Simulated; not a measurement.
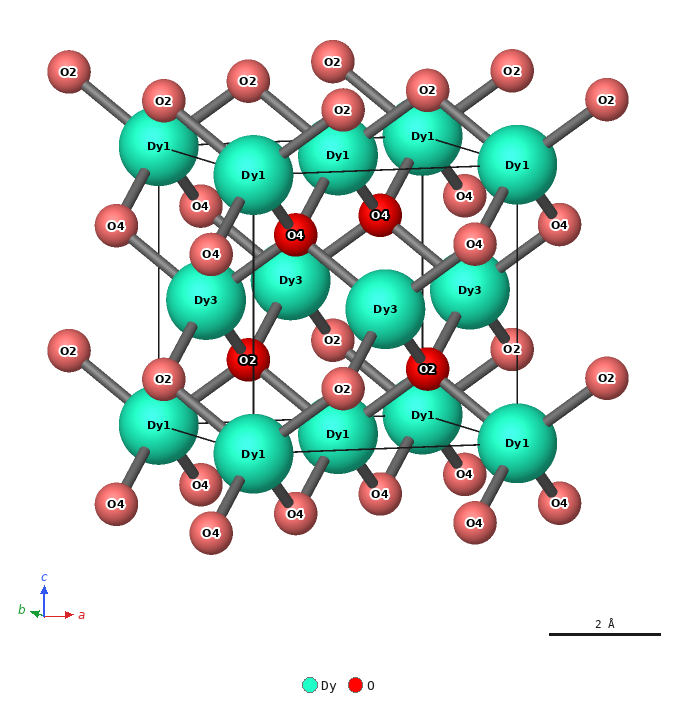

The structure as given in the input (ball-and-stick view of the cell 2 times as large as that of the calculation, set on its symmetry axes, seen slightly off an axis; neighbours outside the cell are drawn fainter; atoms are numbered from 1 in the order of the input). An atom can appear more than once, as a periodic image.

# DyO: single-point calculation (part 1 of 2)

System: DyO (4 atoms in the cell).
Method: DFT PBE+U, spin-orbit coupling, plane waves, PAW, Ueff = 3 eV on Dy atom 1 f; Ueff = 3 eV on Dy atom 3 f.

The structure was built on a prototype by a generator; it need not be a known phase. The run did not end well. It belongs to a series of runs on one base structure; here: random orbitals: harmonics, high filling. Figures and captions count atoms from 1; the log counts them from 0 in places.

Input:
```yaml
crystal:
  lattice:
    - [0.0, 2.52610719, 2.52610719]
    - [5.05221438, 2.52610719, 2.52610719]
    - [5.05221438, 5.05221438, 0.0]
  atoms:
    - { symbol: Dy, position: [0.0, 0.0, 0.0], spin: 5.0, spin_axis: [0.57735, 0.57735, 0.57735] }
    - { symbol: O, position: [0.25, 0.25, 0.0] }
    - { symbol: Dy, position: [0.0, 0.0, 0.5], spin: 5.0, spin_axis: [-0.57735, -0.57735, -0.57735] }
    - { symbol: O, position: [0.25, 0.25, 0.5] }
basis:
  ecutwfc: 420
  ecutrho_ratio: 4
kpoints:
  mp_grid: { grid: [6, 6, 6] }
hamiltonian:
  xc: pbe
  hubbard:
    sites:
      - { site: 0, l: f, u_eff: 3.0, starting_ns: [{ occupation_matrix: s0 }] }
      - { site: 2, l: f, u_eff: 3.0, starting_ns: [{ occupation_matrix: s2 }] }
    occupation_matrices:
      s0:
        spinor_matrix:
          - [[0.97, 0.0], [0.0, 0.0], [0.0, 0.0], [0.0, 0.0], [0.0, 0.0], [0.0, 0.0], [0.0, 0.0], [0.0, 0.0], [0.0, 0.0], [0.0, 0.0], [0.0, 0.0], [0.0, 0.0], [0.0, 0.0], [0.0, 0.0]]
          - [[0.0, 0.0], [0.76924, 0.0], [0.0, 0.0], [0.0, 0.0], [0.0, 0.0], [0.0, 0.0], [0.0, 0.0], [0.0, 0.0], [0.27424, -0.27424], [0.0, 0.0], [0.0, 0.0], [0.0, 0.0], [0.0, 0.0], [0.0, 0.0]]
          - [[0.0, 0.0], [0.0, 0.0], [0.76924, 0.0], [0.0, 0.0], [0.0, 0.0], [0.0, 0.0], [0.0, 0.0], [0.0, 0.0], [0.0, 0.0], [0.27424, -0.27424], [0.0, 0.0], [0.0, 0.0], [0.0, 0.0], [0.0, 0.0]]
          - [[0.0, 0.0], [0.0, 0.0], [0.0, 0.0], [0.76924, 0.0], [0.0, 0.0], [0.0, 0.0], [0.0, 0.0], [0.0, 0.0], [0.0, 0.0], [0.0, 0.0], [0.27424, -0.27424], [0.0, 0.0], [0.0, 0.0], [0.0, 0.0]]
          - [[0.0, 0.0], [0.0, 0.0], [0.0, 0.0], [0.0, 0.0], [0.76924, 0.0], [0.0, 0.0], [0.0, 0.0], [0.0, 0.0], [0.0, 0.0], [0.0, 0.0], [0.0, 0.0], [0.27424, -0.27424], [0.0, 0.0], [0.0, 0.0]]
          - [[0.0, 0.0], [0.0, 0.0], [0.0, 0.0], [0.0, 0.0], [0.0, 0.0], [0.97, 0.0], [0.0, 0.0], [0.0, 0.0], [0.0, 0.0], [0.0, 0.0], [0.0, 0.0], [0.0, 0.0], [0.0, 0.0], [0.0, 0.0]]
          - [[0.0, 0.0], [0.0, 0.0], [0.0, 0.0], [0.0, 0.0], [0.0, 0.0], [0.0, 0.0], [0.76924, 0.0], [0.0, 0.0], [0.0, 0.0], [0.0, 0.0], [0.0, 0.0], [0.0, 0.0], [0.0, 0.0], [0.27424, -0.27424]]
          - [[0.0, 0.0], [0.0, 0.0], [0.0, 0.0], [0.0, 0.0], [0.0, 0.0], [0.0, 0.0], [0.0, 0.0], [0.97, 0.0], [0.0, 0.0], [0.0, 0.0], [0.0, 0.0], [0.0, 0.0], [0.0, 0.0], [0.0, 0.0]]
          - [[0.0, 0.0], [0.27424, 0.27424], [0.0, 0.0], [0.0, 0.0], [0.0, 0.0], [0.0, 0.0], [0.0, 0.0], [0.0, 0.0], [0.22076, 0.0], [0.0, 0.0], [0.0, 0.0], [0.0, 0.0], [0.0, 0.0], [0.0, 0.0]]
          - [[0.0, 0.0], [0.0, 0.0], [0.27424, 0.27424], [0.0, 0.0], [0.0, 0.0], [0.0, 0.0], [0.0, 0.0], [0.0, 0.0], [0.0, 0.0], [0.22076, 0.0], [0.0, 0.0], [0.0, 0.0], [0.0, 0.0], [0.0, 0.0]]
          - [[0.0, 0.0], [0.0, 0.0], [0.0, 0.0], [0.27424, 0.27424], [0.0, 0.0], [0.0, 0.0], [0.0, 0.0], [0.0, 0.0], [0.0, 0.0], [0.0, 0.0], [0.22076, 0.0], [0.0, 0.0], [0.0, 0.0], [0.0, 0.0]]
          - [[0.0, 0.0], [0.0, 0.0], [0.0, 0.0], [0.0, 0.0], [0.27424, 0.27424], [0.0, 0.0], [0.0, 0.0], [0.0, 0.0], [0.0, 0.0], [0.0, 0.0], [0.0, 0.0], [0.22076, 0.0], [0.0, 0.0], [0.0, 0.0]]
          - [[0.0, 0.0], [0.0, 0.0], [0.0, 0.0], [0.0, 0.0], [0.0, 0.0], [0.0, 0.0], [0.0, 0.0], [0.0, 0.0], [0.0, 0.0], [0.0, 0.0], [0.0, 0.0], [0.0, 0.0], [0.97, 0.0], [0.0, 0.0]]
          - [[0.0, 0.0], [0.0, 0.0], [0.0, 0.0], [0.0, 0.0], [0.0, 0.0], [0.0, 0.0], [0.27424, 0.27424], [0.0, 0.0], [0.0, 0.0], [0.0, 0.0], [0.0, 0.0], [0.0, 0.0], [0.0, 0.0], [0.22076, 0.0]]
      s2:
        spinor_matrix:
          - [[0.22076, 0.0], [0.0, 0.0], [0.0, 0.0], [0.0, 0.0], [0.0, 0.0], [0.0, 0.0], [0.0, 0.0], [-0.27424, 0.27424], [0.0, 0.0], [0.0, 0.0], [0.0, 0.0], [0.0, 0.0], [0.0, 0.0], [0.0, 0.0]]
          - [[0.0, 0.0], [0.22076, 0.0], [0.0, 0.0], [0.0, 0.0], [0.0, 0.0], [0.0, 0.0], [0.0, 0.0], [0.0, 0.0], [-0.27424, 0.27424], [0.0, 0.0], [0.0, 0.0], [0.0, 0.0], [0.0, 0.0], [0.0, 0.0]]
          - [[0.0, 0.0], [0.0, 0.0], [0.22076, 0.0], [0.0, 0.0], [0.0, 0.0], [0.0, 0.0], [0.0, 0.0], [0.0, 0.0], [0.0, 0.0], [-0.27424, 0.27424], [0.0, 0.0], [0.0, 0.0], [0.0, 0.0], [0.0, 0.0]]
          - [[0.0, 0.0], [0.0, 0.0], [0.0, 0.0], [0.97, 0.0], [0.0, 0.0], [0.0, 0.0], [0.0, 0.0], [0.0, 0.0], [0.0, 0.0], [0.0, 0.0], [0.0, 0.0], [0.0, 0.0], [0.0, 0.0], [0.0, 0.0]]
          - [[0.0, 0.0], [0.0, 0.0], [0.0, 0.0], [0.0, 0.0], [0.22076, 0.0], [0.0, 0.0], [0.0, 0.0], [0.0, 0.0], [0.0, 0.0], [0.0, 0.0], [0.0, 0.0], [-0.27424, 0.27424], [0.0, 0.0], [0.0, 0.0]]
          - [[0.0, 0.0], [0.0, 0.0], [0.0, 0.0], [0.0, 0.0], [0.0, 0.0], [0.97, 0.0], [0.0, 0.0], [0.0, 0.0], [0.0, 0.0], [0.0, 0.0], [0.0, 0.0], [0.0, 0.0], [0.0, 0.0], [0.0, 0.0]]
          - [[0.0, 0.0], [0.0, 0.0], [0.0, 0.0], [0.0, 0.0], [0.0, 0.0], [0.0, 0.0], [0.22076, 0.0], [0.0, 0.0], [0.0, 0.0], [0.0, 0.0], [0.0, 0.0], [0.0, 0.0], [0.0, 0.0], [-0.27424, 0.27424]]
          - [[-0.27424, -0.27424], [0.0, 0.0], [0.0, 0.0], [0.0, 0.0], [0.0, 0.0], [0.0, 0.0], [0.0, 0.0], [0.76924, 0.0], [0.0, 0.0], [0.0, 0.0], [0.0, 0.0], [0.0, 0.0], [0.0, 0.0], [0.0, 0.0]]
          - [[0.0, 0.0], [-0.27424, -0.27424], [0.0, 0.0], [0.0, 0.0], [0.0, 0.0], [0.0, 0.0], [0.0, 0.0], [0.0, 0.0], [0.76924, 0.0], [0.0, 0.0], [0.0, 0.0], [0.0, 0.0], [0.0, 0.0], [0.0, 0.0]]
          - [[0.0, 0.0], [0.0, 0.0], [-0.27424, -0.27424], [0.0, 0.0], [0.0, 0.0], [0.0, 0.0], [0.0, 0.0], [0.0, 0.0], [0.0, 0.0], [0.76924, 0.0], [0.0, 0.0], [0.0, 0.0], [0.0, 0.0], [0.0, 0.0]]
          - [[0.0, 0.0], [0.0, 0.0], [0.0, 0.0], [0.0, 0.0], [0.0, 0.0], [0.0, 0.0], [0.0, 0.0], [0.0, 0.0], [0.0, 0.0], [0.0, 0.0], [0.97, 0.0], [0.0, 0.0], [0.0, 0.0], [0.0, 0.0]]
          - [[0.0, 0.0], [0.0, 0.0], [0.0, 0.0], [0.0, 0.0], [-0.27424, -0.27424], [0.0, 0.0], [0.0, 0.0], [0.0, 0.0], [0.0, 0.0], [0.0, 0.0], [0.0, 0.0], [0.76924, 0.0], [0.0, 0.0], [0.0, 0.0]]
          - [[0.0, 0.0], [0.0, 0.0], [0.0, 0.0], [0.0, 0.0], [0.0, 0.0], [0.0, 0.0], [0.0, 0.0], [0.0, 0.0], [0.0, 0.0], [0.0, 0.0], [0.0, 0.0], [0.0, 0.0], [0.97, 0.0], [0.0, 0.0]]
          - [[0.0, 0.0], [0.0, 0.0], [0.0, 0.0], [0.0, 0.0], [0.0, 0.0], [0.0, 0.0], [-0.27424, -0.27424], [0.0, 0.0], [0.0, 0.0], [0.0, 0.0], [0.0, 0.0], [0.0, 0.0], [0.0, 0.0], [0.76924, 0.0]]
    ns_hold: { iters: 12 }
scf:
  occupations: { method: gaussian, width: 0.05 }
  lower_state_search: "off"
  max_iter: 150
output:
  forces: true
  stress: true
  eigenvalues: true
  populations: true
  hubbard: { sites: [{ site: 0, l: f }, { site: 2, l: f }] }
  write_density: true
  write_potential: true
  elf: true
  volumetric_format: npy
magnetization:
  noncollinear: true
  spin_orbit: true
```

Hardware: 4 threads of Arm Neoverse N1, 16 GiB of memory available, shared host.

Launch command:
```bash
dft run input.yaml --threads 4 --pin off --max-ram 6144MiB --backend cpu --events-out ev --progress --plain --runs-dir out
```

Log:
```
Warning: crystal.symmetry: narrowed to the stabiliser of the occupation matrices — unitary ops 2 → 1, anti-unitary 2 → 0; lowered by the specified shells (site 0, l: f), (site 2, l: f); largest admitted image defect 4.4e-16, smallest excluded 7.5e-1 — at a splitting's scale: the group the occupation matrices' own texture admits
Warning: output.stress: scf.convergence.dr2_threshold = 1e-7 eV (the SCF's general default) is looser than the 4e-10 eV advised for a printed stress (1e-10 eV for each atom of the cell: 4). What an SCF threshold leaves in a stress goes as its square root, and in the free energy as the threshold itself, and one threshold admits the most on a small cell: of the crystals measured, under no hybrid functional and no lock of the moments, on runs that ended without the residual-converged pass, on stresses that held no estimate of that error, the worst erred by over 100 MPa in a component at 1e-7 eV an atom and by under 5 at 1e-10. Set scf.convergence.dr2_threshold to 4e-10 eV or tighter. The threshold is an SCF's pass mark: one that does not reach it within its budget of iterations ends unconverged, or closes short of it on a stop that the run arms, and scf.convergence.dr2_threshold's page says what that costs each kind of run
basis.fft_grid_basis auto: the FFT boxes are laid along the combinations [[1, 0, 0], [-1, 1, 0], [0, -1, 1]] of the cell's own vectors, 3.572, 5.052 and 3.572 Å long. The dense box has 24×36×24 points. Along the cell's own vectors, as sized, it would have 24×45×48, 2.50 times as many. basis.fft_grid_basis: typed keeps the cell's own vectors: state it where this run's energies or levels are differenced outside the engine with another run's, or held beside a run that keeps those vectors. Those combinations have planes normal to reciprocal vector 3, as the cell's own vectors have. Each planar average written beside output.write_density, output.write_potential has a row for each plane of the box: 24. The volumetric files lie along those combinations, not along the cell's own vectors: a cube or XSF file states them, and fields.json those of NumPy files.
Dy: projections on atomic orbitals take those of the free atom [Kr 4d10] 4f10 5s2 5p6 5d0 6s2, of charge +0.00 (hamiltonian.pseudopotentials.projection_atoms); the dataset's partial waves leave at most 3.6e-4 of an orbital's norm unspanned inside its sphere
O: projections on atomic orbitals take those of the free atom [He] 2s2 2p4, of charge +0.00 (hamiltonian.pseudopotentials.projection_atoms); the dataset's partial waves leave at most 1.5e-11 of an orbital's norm unspanned inside its sphere
band count auto-derived: 72, from the close of a first SCF at 64 (N_el = 52.0; filled up to band 52; 64 by the electrons, moments and atoms)
Engine: dft, aarch64-unknown-linux-gnu
Pseudopotentials: kind: paw_fr
Pseudopotential: Dy, paw_fr, valence charge 20, recommended cutoff 420 eV (normal), Dy.paw#standard-fr
Pseudopotential: O, paw_fr, valence charge 6, recommended cutoff 420 eV (normal), O.paw#standard-fr
Functional definition: PBE
  parameter kappa = 0.804
  parameter beta = 0.06672455060314922
  exchange = pbe_x(kappa = kappa, mu = beta*pi^2/3)
  correlation = pbe_c(beta = beta)
Crystal: 4 atoms, lattice volume = 64.479 Å³
Basis set: ecut = 420 eV, 1245 PW (Γ), FFT grids on a1, −a1+a2, −a2+a3, exchange–correlation on 48×72×48 points (8 copies of the dense FFT grid, shifted against one another)
Bands: 64, of which v1, the nominal top of the filled ones, is band 52 counted from 1 (51 counted from 0)
Symmetry: 1 space group operations
```

Cost: the run behind this (4 atoms in its input) was stopped at its time limit after 7.1 min of wall time on 4 threads of Arm Neoverse N1. The machine was shared, and the program was a development build.
